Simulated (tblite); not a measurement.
**GFN1-xTB run of CH5FSn (SMILES [H][Sn]([H])([CH3])[F])**

Aim: the electronic atomisation energy of CH5FSn at GFN1-xTB, from 5 runs. 

Program for the calculation: tblite 0.8.0.

15 further runs of the same task are left out: 15 set aside as unsound or not needed.

### Step 1. The molecule

The species is CH5FSn (8 atoms), meant as a singlet with charge 0. As SMILES, `[H][Sn]([H])([CH3])[F]`. Geometry: optimised at GFN1-xTB.

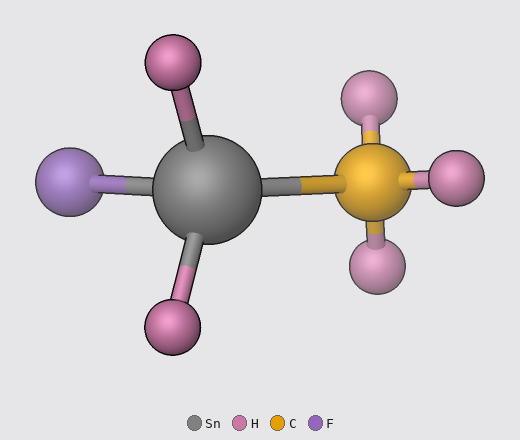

The structure, seen from a chosen angle (tin grey, hydrogen pink, carbon amber, fluorine purple).

### Step 2. Vibrational wavenumbers at GFN1-xTB

File molecule.xyz:

```xyz
8
SnH2MeF
Sn     0.569057    -0.656238     0.405212
H      0.474781    -0.932594     2.047249
H      2.076384    -0.963907    -0.238961
C     -0.548175     0.977844    -0.396416
H     -0.140737     1.907662    -0.019914
H     -1.584500     0.893835    -0.095440
H     -0.486016     0.971539    -1.476988
F     -0.360805    -2.198141    -0.224742
```

File script.py:

```python
"""GFN1-xTB harmonic vibrations"""
import json
import numpy as np
from tblite.interface import Calculator
from tblite.interface import symbols_to_numbers
from ase.data import atomic_masses

symbols = list(map(str, np.loadtxt("molecule.xyz", skiprows=2, usecols=0, dtype=str, ndmin=1)))
numbers = np.array(symbols_to_numbers(symbols))
positions = np.loadtxt("molecule.xyz", skiprows=2, usecols=(1, 2, 3), ndmin=2) / 0.52917721

calculator = Calculator("GFN1-xTB", numbers, positions, charge=0, uhf=0)
calculator.set("verbosity", 0)
calculator.set("accuracy", 0.01)
wfn = calculator.singlepoint()
h = 0.005  # bohr
n = positions.size
H, D = np.zeros((n, n)), np.zeros((n, 3))
for a in range(n):
    g, d = [], []
    for sign in (1, -1):
        x = positions.ravel().copy()
        x[a] += sign * h
        calculator.update(x.reshape(-1, 3))
        y = calculator.singlepoint()
        g.append(y.get('gradient').ravel())
        d.append(y.get('dipole'))
    H[a], D[a] = (g[0] - g[1]) / (2 * h), (d[0] - d[1]) / (2 * h)
mass = np.repeat(atomic_masses[numbers], 3)
H = (H + H.T) / 2 / np.sqrt(np.outer(mass, mass))
# project out translations and rotations
com = positions - atomic_masses[numbers] @ positions / atomic_masses[numbers].sum()
T = [np.tile(v, len(numbers)) for v in np.eye(3)] + [np.cross(com, v).ravel() for v in np.eye(3)]
U, sv, _ = np.linalg.svd((np.array(T) * np.sqrt(mass)).T)
Q = U[:, (sv > 1e-3 * sv.max()).sum():]
w, V = np.linalg.eigh(Q.T @ H @ Q)
freq = np.sign(w) * np.sqrt(np.abs(w)) * 5140.487
inten = (((Q @ V).T / np.sqrt(mass)) @ D) ** 2
inten = inten.sum(axis=1) * 974.88
print(f"E = {wfn.get('energy'):.8f} Eh, max gradient {np.abs(wfn.get('gradient')).max():.2e} Eh/bohr")
print("mode   frequency/cm^-1   IR/(km/mol)")
for i, (v, s) in enumerate(zip(freq, inten), 1):
    print(f"{i:4d} {v:14.2f} {s:14.3f}")
zpe = freq[freq > 0].sum() / 2 / 219474.63
print(f"imaginary modes: {(freq < -10).sum()}, zero-point energy {zpe:.6f} Eh = {zpe * 627.5095:.4f} kcal/mol")
out = {k: np.asarray(wfn.get(k)).tolist() for k in ("energy", "gradient", "charges", "dipole", "orbital-energies", "orbital-occupations")}
out.update(symbols=symbols, positions=(positions * 0.529177210903).tolist(), frequencies=freq.tolist(), intensities=inten.tolist(), zpe=zpe)
json.dump(out, open("results.json", "w"))
```

The run is started by

```sh
$ python script.py
```

Log:

```text
E = -12.43751312 Eh, max gradient 2.12e-05 Eh/bohr
mode   frequency/cm^-1   IR/(km/mol)
   1          48.24          0.419
   2         126.77          9.877
   3         346.80         40.440
   4         453.00          5.204
   5         461.47        118.670
   6         522.19         22.004
   7         540.85        100.943
   8         685.77        253.253
   9         744.32         94.968
  10         757.67        149.233
  11        1251.98          2.167
  12        1433.25          7.759
  13        1437.31          2.669
  14        1804.65        481.391
  15        1938.30        869.264
  16        3081.19         11.521
  17        3133.64          8.469
  18        3136.15          5.405
imaginary modes: 0, zero-point energy 0.049900 Eh = 31.3127 kcal/mol
```

Run time: 0.45 s. Hardware: 1 thread of Intel Xeon at 2.70GHz, shared host.

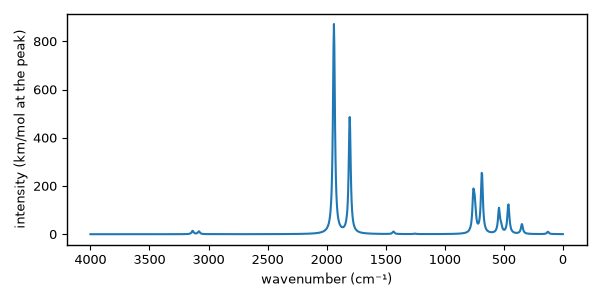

Harmonic infrared spectrum, unscaled, lines broadened by 10 cm⁻¹.

### Step 3. The C atom: a single-point energy at GFN1-xTB

File xtb_job.py:

```python
import json
import numpy as np
from tblite.interface import Calculator

symbols = ["C"]
numbers = np.array([6])
positions = np.array([  # bohr
    [0.000000, 0.000000, 0.000000],
])

calculator = Calculator("GFN1-xTB", numbers, positions, charge=0, uhf=2)
calculator.set("accuracy", 0.1)
calculator.add("spin-polarization", 1.0)
res = calculator.singlepoint()

print(f"total energy: {res.get('energy') * 2625.4996:.8f} kJ/mol")
eps = np.atleast_2d(res.get("orbital-energies")) * 27.211386
occ = np.atleast_2d(res.get("orbital-occupations"))
filled = occ.sum(axis=0) if eps.shape[0] == 1 else occ[0]
homo = np.nonzero(filled > 0.5)[0].max()
print("  MO   occupation   energy/eV")
for i in range(max(0, homo - 4), min(eps.shape[1], homo + 5)):
    print(f"{i + 1:4d} {filled[i]:10.4f} {eps[0, i]:12.4f}")
mu = res.get("dipole") * 2.541746
print(f"dipole: {np.linalg.norm(mu):.4f} D, components " + " ".join(f"{c:.4f}" for c in mu))
q = res.get("charges")
print("Charges:", " ".join(f"{s}{i + 1}={c:+.4f}" for i, (s, c) in enumerate(zip(symbols, q))))
out = {k: np.asarray(res.get(k)).tolist() for k in ("energy", "gradient", "charges", "dipole", "orbital-energies", "orbital-occupations")}
out.update(symbols=symbols, positions=(positions * 0.529177210903).tolist())
json.dump(out, open("results.json", "w"))
```

Run the same way, it converges to -1.78467 Eh (log not shown).

### Step 4. The F atom: a single-point energy at GFN1-xTB

File script.py:

```python
"""GFN1-xTB single point"""
import json
import numpy as np
from tblite.interface import Calculator

symbols = ["F"]
numbers = np.array([9])
positions = np.array([  # bohr
    [0.000000, 0.000000, 0.000000],
])

xtb = Calculator("GFN1-xTB", numbers, positions, charge=0, uhf=1)
xtb.set("accuracy", 0.1)
xtb.add("spin-polarization", 1.0)
sp = xtb.singlepoint()

print(f"total energy: {sp.get('energy') * 627.5095:.8f} kcal/mol")
eps = np.atleast_2d(sp.get("orbital-energies")) * 27.211386
occ = np.atleast_2d(sp.get("orbital-occupations"))
filled = occ.sum(axis=0) if eps.shape[0] == 1 else occ[0]
homo = np.nonzero(filled > 0.5)[0].max()
print("  MO   occupation   energy/eV")
for i in range(max(0, homo - 4), min(eps.shape[1], homo + 5)):
    print(f"{i + 1:4d} {filled[i]:10.4f} {eps[0, i]:12.4f}")
mu = sp.get("dipole") * 2.541746
print(f"Dipole moment: {np.linalg.norm(mu):.4f} D, components " + " ".join(f"{c:.4f}" for c in mu))
q = sp.get("charges")
print("Charges:", " ".join(f"{s}{i + 1}={c:+.4f}" for i, (s, c) in enumerate(zip(symbols, q))))
out = {k: np.asarray(sp.get(k)).tolist() for k in ("energy", "gradient", "charges", "dipole", "orbital-energies", "orbital-occupations")}
out.update(symbols=symbols, positions=(positions * 0.529177210903).tolist())
json.dump(out, open("results.json", "w"))
```

Run the same way, it converges to -5.01191 Eh (log not shown).

### Step 5. The H atom: the energy at GFN1-xTB

File job.py:

```python
"""GFN1-xTB single point with ASE"""
import json
import numpy as np
from ase import Atoms
from ase.units import Bohr
from tblite.ase import TBLite
from ase.units import Hartree
from ase.units import Debye

atoms = Atoms(["H"], positions=Bohr * np.array([
    [0.000000, 0.000000, 0.000000],
]))
start = atoms.get_positions()

atoms.calc = TBLite(
    method="GFN1-xTB",
    multiplicity=2,
    accuracy=0.1,
    spin_polarization=1.0,
)
print(f"Energy: {atoms.get_potential_energy() / Hartree:.6f} Eh")
print(f"Dipole: {np.linalg.norm(atoms.get_dipole_moment()) / Debye:.4f} D")
print("Charges:", np.round(atoms.get_charges(), 4))
json.dump(dict(energy=atoms.get_potential_energy(), forces=atoms.get_forces().tolist(), dipole=atoms.get_dipole_moment().tolist(), charges=atoms.get_charges().tolist(),
               symbols=atoms.get_chemical_symbols(), start=start.tolist(), final=atoms.positions.tolist()), open("results.json", "w"))
```

Run the same way, it converges to -0.43724 Eh (log not shown).

### Step 6. The Sn atom: the energy at GFN1-xTB

File geom.xyz:

```xyz
1

Sn     0.000000     0.000000     0.000000
```

File job.py:

```python
# GFN1-xTB single point with ASE
import json
import numpy as np
from ase.io import read
from tblite.ase import TBLite
from ase.units import Hartree
from ase.units import Debye

atoms = read("geom.xyz")
start = atoms.get_positions()

atoms.calc = TBLite(
    method="GFN1-xTB",
    charge=0,
    multiplicity=3,
    accuracy=0.1,
    spin_polarization=1.0,
)
print(f"Energy: {atoms.get_potential_energy() / Hartree:.6f} Eh")
print(f"Dipole: {np.linalg.norm(atoms.get_dipole_moment()) / Debye:.4f} D")
for a, q in zip(atoms, atoms.get_charges()):
    print(f"{a.symbol}{a.index + 1} {q:+.4f}")
json.dump(dict(energy=atoms.get_potential_energy(), forces=atoms.get_forces().tolist(), dipole=atoms.get_dipole_moment().tolist(), charges=atoms.get_charges().tolist(),
               symbols=atoms.get_chemical_symbols(), start=start.tolist(), final=atoms.positions.tolist()), open("results.json", "w"))
```

Run the same way, it converges to -2.36278 Eh (log not shown).

### Step 7. What came out

At GFN1-xTB:

```
                                     quantity         value
                       molecule: total energy  -12.43751 Eh
                      molecule: dipole moment        4.52 D
                        molecule: HOMO energy     -12.42 eV
                        molecule: LUMO energy      -6.25 eV
                      molecule: HOMO–LUMO gap       6.17 eV
           molecule: largest force on an atom    0.001 eV/Å
         molecule: lowest harmonic wavenumber       48 cm⁻¹
        molecule: highest harmonic wavenumber     3136 cm⁻¹
                  molecule: zero-point energy  131.0 kJ/mol
                         C atom: total energy   -1.78467 Eh
                        C atom: dipole moment        0.00 D
C atom: HOMO energy (as the program lists it)     -11.29 eV
             C atom: largest force on an atom    0.000 eV/Å
                         F atom: total energy   -5.01191 Eh
                        F atom: dipole moment        0.00 D
F atom: HOMO energy (as the program lists it)     -18.09 eV
             F atom: largest force on an atom    0.000 eV/Å
                         H atom: total energy   -0.43724 Eh
                        H atom: dipole moment        0.00 D
             H atom: largest force on an atom    0.000 eV/Å
                        Sn atom: total energy   -2.36278 Eh
                       Sn atom: dipole moment        0.00 D
            Sn atom: largest force on an atom    0.000 eV/Å
                electronic atomisation energy     29.713 eV
```

What this shows: Taking the molecule apart into free atoms costs 29.71 eV (685 kcal/mol), before zero-point energy and without spin-orbit coupling. Tight-binding and semi-empirical models aren't fitted to free atoms, so this value can be far from the true one. All 18 modes (molecule) are real, so the shape is a minimum at this level. Mulliken charges (molecule) run from -0.35 on F8 to +0.26 on Sn1.
